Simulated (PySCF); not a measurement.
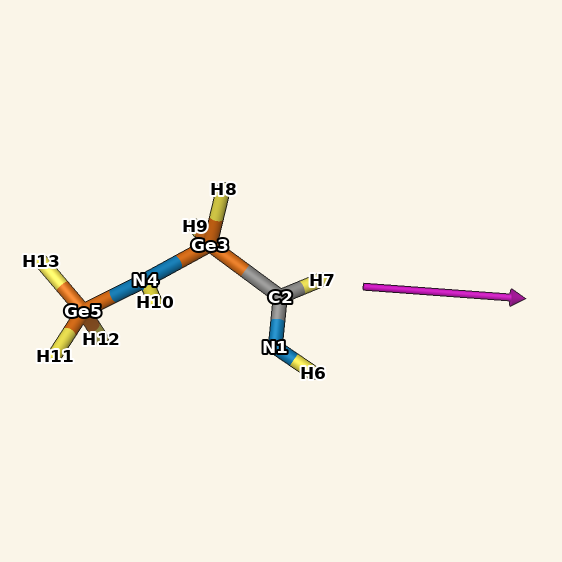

The arrow beside the molecule shows the direction of the dipole moment, from the negative to the positive end (its length means nothing). Geometry: an image of a reaction path computed with GFN2-xTB, not a minimum. Method: PBE0/pcSseg-1, gas phase (PySCF 2.14.0).

**How large is the dipole moment?**

1.88 D; it points from the side of H13 to the side of H7 (the outermost atoms at the two ends).

Time and hardware: the PBE0/pcSseg-1 NMR shielding run behind this (13 atoms in its input) needed 20 s on one thread of Intel Xeon Platinum 8488C, with a peak memory of 0.89 GiB. The host was shared, so the time is rough.
